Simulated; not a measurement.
**Ligand exchange: C3H8AlF + InH2(SH) → C3H9AlS + InH2F**

Gas-phase species: C3H8AlF `C[CH2][Al]([CH3])[F]`, singlet; InH2(SH), singlet; C3H9AlS `C[CH2][Al]([CH3])[SH]`, singlet; InH2F `[F][InH2]`, singlet. The partners trade F for SH: Al–F and In–SH bonds give way to Al–SH and In–F.

Shapes, held fixed at every level: PBE0-D4/def2-TZVP. Flexible molecules stand in one conformer, not always the lowest. Programs: an electronic-structure code. Electronic energies: no zero-point or thermal term.

```json
{"level": "HF/def2-SVP", "kind": "Hartree–Fock", "ΔE (kJ/mol)": "+105.2", "less CCSD(T)/def2-TZVPP": "+7.3"}
{"level": "PBE-D4/def2-TZVPP", "kind": "GGA", "ΔE (kJ/mol)": "+85.8", "less CCSD(T)/def2-TZVPP": "-12.1"}
{"level": "wB97X-V/def2-TZVPP", "kind": "range-separated hybrid", "ΔE (kJ/mol)": "+90.0", "less CCSD(T)/def2-TZVPP": "-7.9"}
{"level": "MP2/def2-SVP", "kind": "perturbation theory", "ΔE (kJ/mol)": "+98.3", "less CCSD(T)/def2-TZVPP": "+0.4"}
{"level": "MP2/def2-TZVPP", "kind": "perturbation theory", "ΔE (kJ/mol)": "+100.4", "less CCSD(T)/def2-TZVPP": "+2.5"}
{"level": "CCSD(T)/def2-SVP", "kind": "coupled cluster or CI", "ΔE (kJ/mol)": "+99.4", "less CCSD(T)/def2-TZVPP": "+1.5"}
{"level": "CCSD(T)/def2-TZVPP", "kind": "coupled cluster or CI", "ΔE (kJ/mol)": "+97.9", "less CCSD(T)/def2-TZVPP": "0.0"}
```

The highest level, CCSD(T)/def2-TZVPP, gives ΔE = +97.9 kJ/mol; the levels span +85.8 to +105.2. The column of differences is taken from that level and isn't an error. No measured value is set beside it here. For atoms past krypton def2 sets carry core potentials with scalar relativity. Outer-core shells of In are correlated, in sets that cover them unevenly.

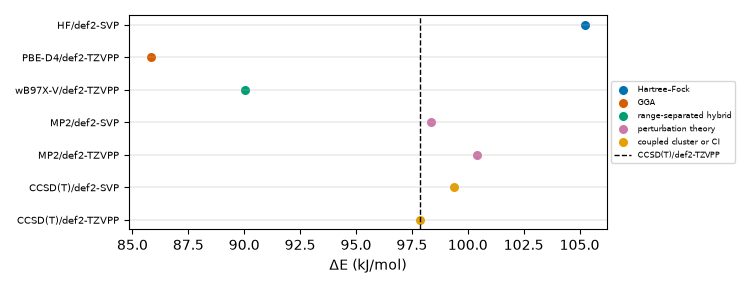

The values of the table, level by level.

Wall times with 4 to 14 atoms in the input: PBE-D4/def2-TZVPP single point (4 runs), 0.9 to 2.9 s each; CCSD(T)/def2-SVP single point (4 runs), 0.7 to 7 s each; wB97X-V/def2-TZVPP single point (4 runs), 2 to 9 s each; PBE0-D4/def2-TZVP vibrational analysis (3 runs), 18 s to 2.2 min each; CCSD(T)/def2-TZVPP single point (4 runs), 5.5 s to 4.1 min each. They ran on 2 to 4 threads of Intel Xeon 6975P-C (where recorded). The times give a sense of scale, and aren't a controlled comparison. Some hosts were shared, and the program was a development build.
